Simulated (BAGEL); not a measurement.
**C3H4FO− (SMILES C/C([O-])=C\F) at B3LYP/cc-pVDZ (density fitting with qzvpp-jkfit)**

Aim: the energy change on altering one bond length of C3H4FO− at B3LYP/cc-pVDZ (density fitting with qzvpp-jkfit), from 2 runs. 

The results are computed with BAGEL 1.2.2.

## Step 1: The system as given

C3H4FO−: 9 atoms, total charge -1, spin state singlet. SMILES: `C/C([O-])=C\F`. The shape is that of a GFN2-xTB optimisation.

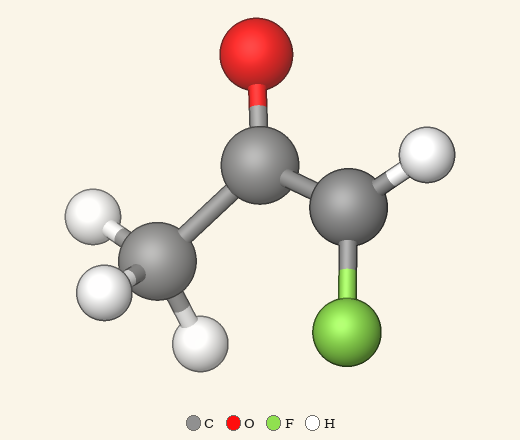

The structure, seen from a chosen angle (carbon grey, oxygen red, fluorine green, hydrogen white).

## Step 2: A single-point energy at B3LYP/cc-pVDZ (density fitting with qzvpp-jkfit)

The input, calc.json:

```json
{ "bagel" : [

{
  "title" : "molecule",
  "basis" : "cc-pvdz.json",
  "df_basis" : "qzvpp-jkfit",
  "angstrom" : "true",
  "geometry" : [
    { "atom" : "C", "xyz" : [   -0.010330,   -0.822360,   -0.765880 ] },
    { "atom" : "C", "xyz" : [    0.501460,   -0.012510,    0.445050 ] },
    { "atom" : "O", "xyz" : [    1.549860,   -0.398710,    1.043670 ] },
    { "atom" : "C", "xyz" : [   -0.224780,    1.076820,    0.786950 ] },
    { "atom" : "F", "xyz" : [   -1.385140,    1.449610,    0.073730 ] },
    { "atom" : "H", "xyz" : [   -1.025060,   -1.178630,   -0.585270 ] },
    { "atom" : "H", "xyz" : [    0.645600,   -1.675650,   -0.931410 ] },
    { "atom" : "H", "xyz" : [   -0.022980,   -0.200420,   -1.661720 ] },
    { "atom" : "H", "xyz" : [   -0.028630,    1.761850,    1.594890 ] }
  ]
},
{
  "title" : "ks",
  "xc_func" : "b3lyp",
  "charge" : -1
},
{
  "title" : "print",
  "file" : "orbitals.molden",
  "orbitals" : "true"
}

]}
```

The basis set cc-pVDZ is read from a file made from the Basis Set Exchange's data (not shown).

Launch:

```console
$ BAGEL_NUM_THREADS=1 BAGEL calc.json > calc.out
```

Output:

```text
* using 1 threads per process

  ===============================================================
  ===============================================================

  *** Geometry ***

  { "atom" : "C", "xyz" : [     -0.019521,     -1.554035,     -1.447303 ] },
  { "atom" : "C", "xyz" : [      0.947622,     -0.023640,      0.841023 ] },
  { "atom" : "O", "xyz" : [      2.928811,     -0.753453,      1.972250 ] },
  { "atom" : "C", "xyz" : [     -0.424773,      2.034895,      1.487120 ] },
  { "atom" : "F", "xyz" : [     -2.617535,      2.739366,      0.139330 ] },
  { "atom" : "H", "xyz" : [     -1.937083,     -2.227288,     -1.106000 ] },
  { "atom" : "H", "xyz" : [      1.220007,     -3.166520,     -1.760110 ] },
  { "atom" : "H", "xyz" : [     -0.043426,     -0.378739,     -3.140196 ] },
  { "atom" : "H", "xyz" : [     -0.054103,      3.329414,      3.013905 ] },

  Number of auxiliary basis functions:      451

  Since a DF basis is specified, we compute 2- and 3-index integrals:
    o Being stored without compression. Storage requirement is 0.029 GB

  Number of basis functions:       90
  Number of electrons      :       39

    * METHOD: MOLECULE                             0.22

  *** Kohn-Sham DFT ***

    * Removing 17098 points whose weight is below 1.00e-10
    * Grid points: 117056

  === Nuclear Repulsion ===
   164.4126459913

       - DIIS with orbital gradients will be used.

  === KS iteration (b3lyp / cc-pvdz.json) ===
      0       -250.82979775          0.10547251           0.36
      1       -174.22187105          0.15767116           0.35
      2       -213.15969736          0.13830526           0.35
      3       -279.92116579          0.09773881           0.34
      4       -289.31452657          0.06091717           0.36
      5       -284.66122504          0.09455018           0.35
      6       -290.33663721          0.03482159           0.35
      7       -291.35146623          0.02536068           0.35
      8       -291.41243139          0.02508485           0.34
      9       -291.75843306          0.00575938           0.35
     10       -291.77587377          0.00261636           0.36
     11       -291.77924818          0.00132969           0.35
     12       -291.77983756          0.00093218           0.34
     13       -291.78058600          0.00020769           0.35
     14       -291.78060474          0.00014130           0.35
     15       -291.78061807          0.00003980           0.35
     16       -291.78061888          0.00001927           0.35
     17       -291.78061903          0.00001447           0.35
     18       -291.78061916          0.00000328           0.35
     19       -291.78061916          0.00000277           0.35
     20       -291.78061917          0.00000105           0.35
     21       -291.78061917          0.00000062           0.35
     22       -291.78061917          0.00000023           0.35
     23       -291.78061917          0.00000003           0.35
     24       -291.78061917          0.00000002           0.36
     25       -291.78061917          0.00000001           0.36
    * SCF iteration converged.

    * Permanent dipole moment:
           (    0.855574,    -0.073666,     0.712820) a.u.

    * METHOD: KS                                   9.81

    * METHOD: PRINT                                0.02

  ===============================================================
```

Wall time 10 s (1 thread of Arm Neoverse V1, shared host); peak memory 0.48 GiB.

## Step 3: The distorted shape at the same level

The input, input.json:

```json
{ "bagel" : [

{
  "title" : "molecule",
  "basis" : "cc-pvdz.json",
  "df_basis" : "qzvpp-jkfit",
  "angstrom" : true,
  "geometry" : [
    { "atom" : "C", "xyz" : [   -0.324856,   -0.706498,   -0.945470 ] },
    { "atom" : "C", "xyz" : [    0.186934,    0.103352,    0.265460 ] },
    { "atom" : "O", "xyz" : [    1.549860,   -0.398710,    1.043670 ] },
    { "atom" : "C", "xyz" : [   -0.539306,    1.192682,    0.607360 ] },
    { "atom" : "F", "xyz" : [   -1.699666,    1.565472,   -0.105860 ] },
    { "atom" : "H", "xyz" : [   -1.339586,   -1.062768,   -0.764860 ] },
    { "atom" : "H", "xyz" : [    0.331074,   -1.559788,   -1.111000 ] },
    { "atom" : "H", "xyz" : [   -0.337506,   -0.084558,   -1.841310 ] },
    { "atom" : "H", "xyz" : [   -0.343156,    1.877712,    1.415300 ] }
  ]
},
{
  "title" : "ks",
  "xc_func" : "b3lyp",
  "charge" : -1
},
{
  "title" : "print",
  "file" : "orbitals.molden",
  "orbitals" : true
}

]}
```

The basis set cc-pVDZ is read from a file made from the Basis Set Exchange's data (not shown).

Launch:

```console
$ BAGEL_NUM_THREADS=1 BAGEL input.json > input.out
```

Output:

```text
* using 1 threads per process

  ===============================================================
  ===============================================================

  *** Geometry ***

  { "atom" : "C", "xyz" : [     -0.613889,     -1.335088,     -1.786679 ] },
  { "atom" : "C", "xyz" : [      0.353254,      0.195307,      0.501647 ] },
  { "atom" : "O", "xyz" : [      2.928811,     -0.753453,      1.972250 ] },
  { "atom" : "C", "xyz" : [     -1.019141,      2.253842,      1.147744 ] },
  { "atom" : "F", "xyz" : [     -3.211903,      2.958313,     -0.200046 ] },
  { "atom" : "H", "xyz" : [     -2.531451,     -2.008340,     -1.445376 ] },
  { "atom" : "H", "xyz" : [      0.625639,     -2.947572,     -2.099486 ] },
  { "atom" : "H", "xyz" : [     -0.637794,     -0.159791,     -3.479572 ] },
  { "atom" : "H", "xyz" : [     -0.648471,      3.548361,      2.674529 ] },

  Number of auxiliary basis functions:      451

  Since a DF basis is specified, we compute 2- and 3-index integrals:
    o Being stored without compression. Storage requirement is 0.029 GB

  Number of basis functions:       90
  Number of electrons      :       39

    * METHOD: MOLECULE                             0.22

  *** Kohn-Sham DFT ***

    * Removing 16540 points whose weight is below 1.00e-10
    * Grid points: 117614

  === Nuclear Repulsion ===
   155.6656379947

       - DIIS with orbital gradients will be used.

  === KS iteration (b3lyp / cc-pvdz.json) ===
      0       -253.93789449          0.10170962           0.40
      1       -175.91203773          0.15329288           0.38
      2       -209.88115326          0.14057908           0.37
      3       -277.48633832          0.11012365           0.37
      4       -290.35265326          0.04202947           0.36
      5       -287.64908245          0.08030952           0.37
      6       -291.50089125          0.01710231           0.36
      7       -291.57756145          0.01274665           0.35
      8       -291.59121443          0.01331254           0.36
      9       -291.69745488          0.00429698           0.35
     10       -291.71078394          0.00167025           0.36
     11       -291.71265269          0.00032689           0.35
     12       -291.71272775          0.00007635           0.36
     13       -291.71273112          0.00003574           0.35
     14       -291.71273162          0.00002850           0.35
     15       -291.71273235          0.00000295           0.36
     16       -291.71273236          0.00000096           0.36
     17       -291.71273236          0.00000089           0.36
     18       -291.71273236          0.00000021           0.36
     19       -291.71273236          0.00000010           0.36
     20       -291.71273236          0.00000003           0.36
     21       -291.71273236          0.00000004           0.37
     22       -291.71273236          0.00000000           0.37
    * SCF iteration converged.

    * Permanent dipole moment:
           (    1.525080,    -0.463752,     0.962786) a.u.

    * METHOD: KS                                   9.11

    * METHOD: PRINT                                0.02

  ===============================================================
```

It took 9.6 s on 1 thread of Arm Neoverse V1, shared host; peak memory 0.48 GiB.

## Step 4: Outcome

At B3LYP/cc-pVDZ (density fitting with qzvpp-jkfit):

| quantity | value |
| --- | --- |
| first shape: total energy | -291.78062 Eh |
| first shape: HOMO energy | 1.46 eV |
| first shape: LUMO energy | 6.76 eV |
| first shape: HOMO–LUMO gap (to an unbound level, set by the basis) | 5.30 eV |
| distorted shape: total energy | -291.71273 Eh |
| distorted shape: HOMO energy | 1.19 eV |
| distorted shape: LUMO energy | 6.41 eV |
| distorted shape: HOMO–LUMO gap (to an unbound level, set by the basis) | 5.22 eV |
| energy change with the C2–O3 bond stretched from 1.268 to 1.648 Å | 1.847 eV |

**Reading.** With the C2–O3 bond stretched from 1.268 to 1.648 Å the energy rises by 1.85 eV (43 kcal/mol). The first shape isn't relaxed at this level, so the change isn't measured from a minimum. The HOMO (first shape) lies at positive energy, 1.46 eV, from the functional's self-interaction, a short basis or an electron that isn't bound; only total energies against the neutral tell. The HOMO (distorted shape) lies at positive energy, 1.19 eV, from the functional's self-interaction, a short basis or an electron that isn't bound; only total energies against the neutral tell.
